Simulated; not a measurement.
**Au: single-point calculation**

System: Au (Fm-3m, 1 atom in the cell).
Method: DFT, PBEsol, dispersion d3bj, plane waves, PAW, no spin polarisation.

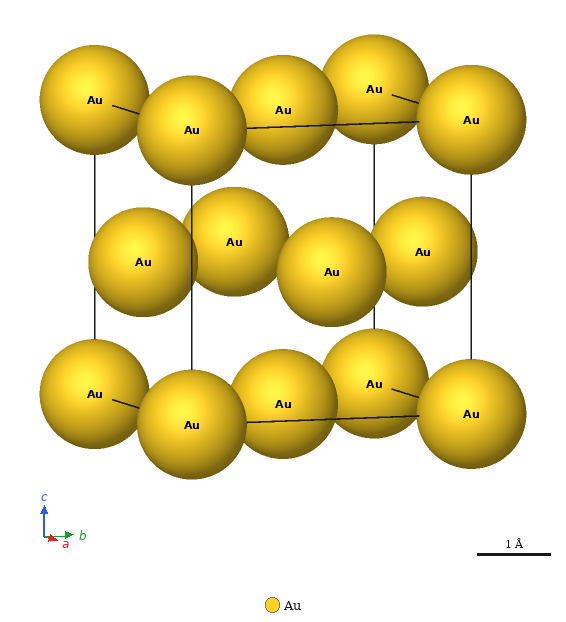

Fig. 1: The structure as given in the input (spheres-only view of the cell 4 times as large as that of the calculation, set on its symmetry axes, seen slightly off an axis). An atom can appear more than once, as a periodic image.

### Key numbers

| quantity | value |
| --- | --- |
| outcome | converged |
| space group (tolerance 0.01 Å) | Fm-3m (225) |
| electrons treated | 19 |
| free energy | −13007.7326 eV |
| Fermi energy | 20.499 eV |
| pressure | −5.74 GPa |
| largest force (length of the vector) | under 0.001 eV/Å |
| hardware | 4 threads of Arm Neoverse V2, 24 GiB of memory available, shared host |
| wall time | 0.74 s (CPU time 2.3 s) |
| peak memory | 0.29 GiB |

### Remarks

Settings chosen away from the usual ones: basis.ecutwfc = "550 eV", scf.initial_density.chi_scale = 0.0, hamiltonian.dispersion = "d3bj". Spin–orbit coupling is left out, which matters for Au. The cell is under a tension of 5.7 GPa at this level, so it is not at its equilibrium volume.

### Input
```yaml
crystal:
  lattice:
    - [0.0, 2.0399988786, 2.0399988786]
    - [2.0399988786, 0.0, 2.0399988786]
    - [2.0399988786, 2.0399988786, 0.0]
  atoms:
    - { symbol: Au, position: [0.0, 0.0, 0.0] }
basis:
  ecutwfc: "550 eV"
  ecutrho_ratio: 4
kpoints:
  mp_grid: { grid: [14, 14, 14] }
hamiltonian:
  xc: pbesol
  dispersion: d3bj
scf:
  occupations: { method: gaussian, width: 0.05 }
  initial_density: { chi_scale: 0.0 }
output:
  forces: true
  stress: true
  write_density: true
  write_potential: true
  elf: true
  volumetric_format: npy
```

Launch command:
```bash
dft run input.yaml --threads 4 --pin off --max-ram 9216MiB --backend cpu --events-out ev --progress --plain --runs-dir out
```

### What the program printed
```
Engine: dft, aarch64-unknown-linux-gnu
Pseudopotentials: kind: paw
Pseudopotential: Au, paw, valence charge 19, recommended cutoff 420 eV (normal), Au.paw
Functional definition: PBEsol
  exchange = pbesol_x
  correlation = pbesol_c
Crystal: 1 atoms, lattice volume = 16.979 Å³
Basis set: ecut = 550 eV, 531 PW (Γ), exchange–correlation on 48×48×48 points (8 copies of the dense FFT grid, shifted against one another)
Bands: 14, of which v1, the nominal top of the filled ones, is band 10 counted from 1 (9 counted from 0)
Symmetry: 48 space group operations
Space group: Fm-3m (ITA 225), of the structure as read, at distance tolerance 2.6e-5 Å
k-points: 104 of 2744
Non-local potential: Au, projectors of the file, l = 0: 3, l = 1: 2, l = 2: 2, l = 3: 1
PAW form: soft (Blöchl's): semilocal exchange-correlation on the pseudo side does not see the compensation charge
PAW frozen core: Au, regenerated for the run's functional, and the local potential with it (the file was generated under x = pbe(κ = 0.804, μ = 0.2195149727645171), c = pbe(β = 0.06672455060314922))
PAW one-centre angular grid: Au, 590 points (default); XC on 64 Gauss nodes
Initial density: superposition of atomic densities (chi_scale 0, normalization cell)
Initial wavefunctions: pseudopotential atomic-orbital guess
Functional: x = pbesol(κ = 0.804, μ = 0.12345679012345678), c = pbesol(β = 0.046)
SCF iter   1: F=—  HF=-13008.053670 eV  |F-HF|=—  |Δ(HF+E_count)|=         —  Δρ=7.44e-2  dr2=1.03e0  ethr=3.10e-3  ⟨swp⟩=4.5  Hψ=7281  notcnv=0
preconditioner: auto → none  [insulator: Δε(μ)=0.097 eV  Ē_g=15.555 eV  σ=0.050 eV  W_gap=0.83  n_scr=8 (ndim 8)  ℏωp=29.9 eV  f_vac=0.000  D(μ)=0.37/eV (n_scr^D=0)  ε∞_Penn≈4.7]
SCF iter   2: F=—  HF=-13007.758708 eV  |F-HF|=—  |Δ(HF+E_count)|=   2.95e-1  Δρ=2.55e-2  dr2=5.84e-2  ethr=3.10e-3  ⟨swp⟩=2.5  Hψ=3364  notcnv=0  defer=42
SCF iter   3: F=—  HF=-13007.734833 eV  |F-HF|=—  |Δ(HF+E_count)|=   2.39e-2  Δρ=8.56e-3  dr2=5.50e-3  ethr=3.07e-4  ⟨swp⟩=2.5  Hψ=2901  notcnv=0  defer=42
SCF iter   4: F=—  HF=-13007.732636 eV  |F-HF|=—  |Δ(HF+E_count)|=   2.20e-3  Δρ=7.92e-4  dr2=4.49e-5  ethr=2.90e-5  ⟨swp⟩=2.2  Hψ=1764  notcnv=0  defer=42
SCF iter   5: F=—  HF=-13007.732621 eV  |F-HF|=—  |Δ(HF+E_count)|=   1.46e-5  Δρ=9.99e-5  dr2=1.02e-6  ethr=2.36e-7  ⟨swp⟩=2.4  Hψ=2018  notcnv=0  defer=42
SCF iter   6: F=-13007.732621 eV  HF=-13007.732621 eV  |F-HF|=1.00e-8  |Δ(HF+E_count)|=   2.95e-7  Δρ=1.44e-5  dr2=1.74e-8  ethr=5.26e-10  ⟨swp⟩=9.4  Hψ=9349  notcnv=0
SCF 1 converged in 6 iterations: F = -13007.732621 eV  dr2 = 1.74e-8
  greatest PAW one-centre occupation: 1.001 electrons in one spin orbital (limit 2), on the Au atom at site 0 (counted from 0), in its partial waves of l = 0
```

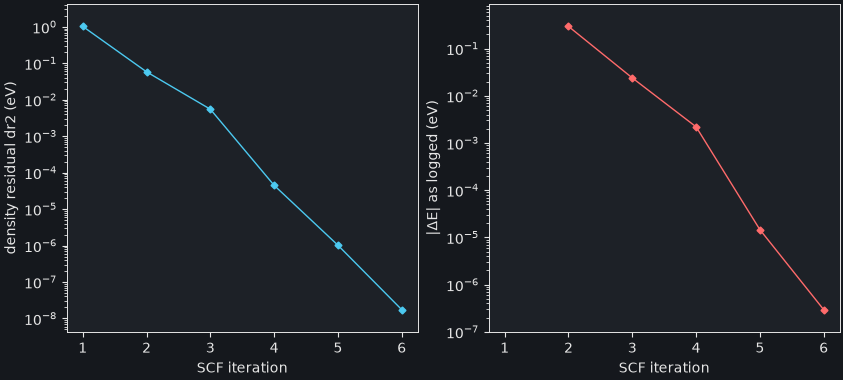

Fig. 2: Convergence of the self-consistent field: density residual dr2 and size of the energy change against the SCF iteration. The residual falls at every step.

```
SCF converged after 6 iterations
Free energy (F): -13007.732621 eV
Harris-Foulkes:  -13007.732621 eV  (|F-HF|=1.00e-8)
Internal energy: -13007.732513 eV  (E = F + TS)
E sigma→0 (E₀):  -13007.732567 eV
Entropy (-TS):   -0.000108 eV (-0.108 meV/atom)
Fermi energy:    20.498999 eV
--- Per-component energies (eV) ---
  E_band       = -208.720926
  E_kinetic    = 604.788751
  E_local      = -1700.493802  (includes V_loc(G=0)·N_el)
  E_nonlocal   = 77.545370
  E_hartree    = 723.836569
  E_xc         = -226.660856
  E_vxc        = -274.713125  (∫ρ·V_xc dr)
  E_paw        = -9565.667839  (= ΣΔE_a)
  E_vpaw       = -363.515332  (= ΣTr[D̂ρ^β])
  E_aug_tail   = 0.000442  (compensation charges beyond the density's cutoff)
  E_ewald      = -2920.756535
  E_disp       = -0.634092  (pairwise vdW)
  E_core_change = 0.309479  (= ΣΔE_core)
  E_smearing   = -0.000108  (= −TS)
  E_closure    = -0.000000  (closes the sum)
  Σ components = -13007.732621   (vs F -13007.732621, Δ=0.00e0)
--- Forces (eV/Å), atoms counted from 1 ---
  atom   1  Au    -0.00000000    -0.00000000     0.00000000
  max |Σ_I F_I| component: 1.56e-31 eV/Å
--- Stress (GPa, compression-positive) ---
       -5.740523       0.000000      -0.000000
       -0.000000      -5.740523       0.000000
        0.000000       0.000000      -5.740523
  P = ⅓ Tr σ = -5.7405 GPa (-57.405 kbar)
--- Band table (eV; the first three rows and the last of 104) ---
  k-point 0: bands = ["-84.9541", "-36.2505", "-36.2505", "-36.2505", "10.5787", "15.8498", "15.8498", "15.8498", "17.3957", "17.3957", "34.9597", "38.9790", "38.9790", "38.9790"]
  k-point 1: bands = ["-84.9535", "-36.2617", "-36.2522", "-36.2522", "10.7577", "15.7909", "15.9113", "15.9113", "17.3681", "17.3681", "35.1684", "37.8917", "39.1926", "39.1926"]
  k-point 2: bands = ["-84.9518", "-36.2929", "-36.2569", "-36.2569", "11.2691", "15.6604", "16.0537", "16.0537", "17.3324", "17.3324", "35.3145", "36.1123", "39.7704", "39.7704"]
  k-point 103: bands = ["-84.9380", "-36.4138", "-36.3858", "-36.3376", "14.4694", "14.9450", "15.8433", "17.3277", "18.9391", "25.3041", "25.9252", "27.6788", "29.9864", "42.2744"]
```

### File rho_z.tsv
```
# z_ang	rho[e/angstrom^3]
# format = dft-planar-average/11
# lattice	0.000000000	2.039998879	2.039998879
# lattice	2.039998879	0.000000000	2.039998879
# lattice	2.039998879	2.039998879	0.000000000
# sites	1
# site	79	0.000000000	0.000000000	0.000000000
0.000000	2.358601e0
0.120208	2.297899e0
0.240416	2.125466e0
0.360624	1.868083e0
0.480832	1.561114e0
0.601040	1.240513e0
0.721249	9.392727e-1
0.841457	6.827975e-1
0.961665	4.886657e-1
1.081873	3.640250e-1
1.202081	2.957988e-1
1.322289	2.607400e-1
1.442497	2.488814e-1
1.562705	2.607400e-1
1.682913	2.957988e-1
1.803121	3.640250e-1
1.923329	4.886657e-1
2.043537	6.827975e-1
2.163746	9.392727e-1
2.283954	1.240513e0
2.404162	1.561114e0
2.524370	1.868083e0
2.644578	2.125466e0
2.764786	2.297899e0
```

### File v_z.tsv
```
# z_ang	v_es[eV]	v_tot[eV]
# format = dft-planar-average/11
# xc	pbesol
# density_cutoff_ev	2200
# datasets	Au=:simpson_from_first_knot:soft:shift=-1073664
# lattice	0.000000000	2.039998879	2.039998879
# lattice	2.039998879	0.000000000	2.039998879
# lattice	2.039998879	2.039998879	0.000000000
# sites	1
# site	79	0.000000000	0.000000000	0.000000000
0.000000	3.343202e0	-1.271972e1
0.120208	3.563797e0	-1.240708e1
0.240416	4.232407e0	-1.146477e1
0.360624	5.364754e0	-9.886011e0
0.480832	6.969680e0	-7.682117e0
0.601040	9.024780e0	-4.910482e0
0.721249	1.144451e1	-1.706337e0
0.841457	1.404887e1	1.689395e0
0.961665	1.655822e1	4.934635e0
1.081873	1.865065e1	7.653762e0
1.202081	2.009073e1	9.570231e0
1.322289	2.085500e1	1.063209e1
1.442497	2.108217e1	1.096055e1
1.562705	2.085500e1	1.063209e1
1.682913	2.009073e1	9.570231e0
1.803121	1.865065e1	7.653762e0
1.923329	1.655822e1	4.934635e0
2.043537	1.404887e1	1.689395e0
2.163746	1.144451e1	-1.706337e0
2.283954	9.024780e0	-4.910482e0
2.404162	6.969680e0	-7.682117e0
2.524370	5.364754e0	-9.886011e0
2.644578	4.232407e0	-1.146477e1
2.764786	3.563797e0	-1.240708e1
```

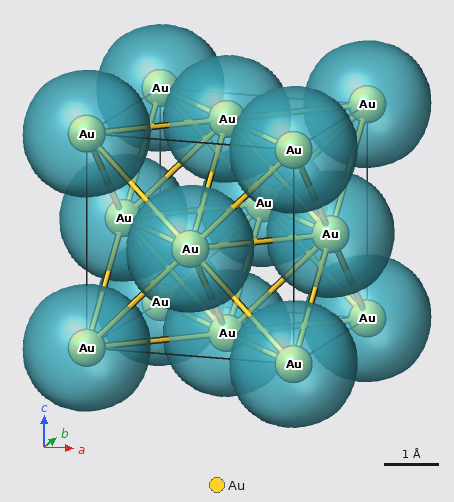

Fig. 3: Isosurface of the valence pseudo-density at 0.4 e/Å³ (cyan), seen slightly off an axis. Sticks mark near contacts. The outline is the cell set on symmetry axes. At this value the density breaks into separate islands; it holds about 85 % of the electrons treated as valence (semicore included). It is pinched off along the Au–Au (2.88 Å) contacts. On the grid the lowest density along these lines, outside the cores, is 0.28 e/Å³ (Au–Au, 2.88 Å). The fields are those of the smooth PAW valence density.

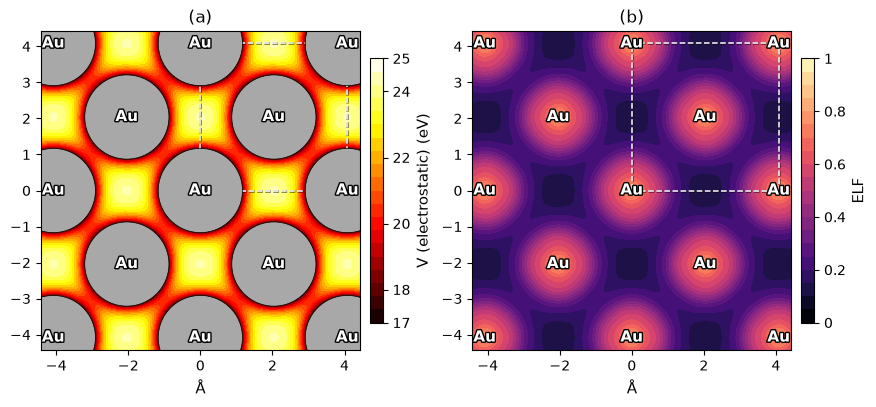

Fig. 4: (a) electrostatic potential energy of an electron; (b) ELF on the (100) plane of the conventional cell. Grey discs, where drawn, cover atomic cores. Au–Au (2.88 Å): the ELF is about 0.20 at the midpoint. The strong features right at Au lie inside the PAW spheres (semicore, d or f shells) and say nothing about bonding. Outside the cores the potential energy rises away from the atoms and is highest about 2.0 Å from the nearest atoms; outside the discs it spans about 7 eV, and its zero is arbitrary.
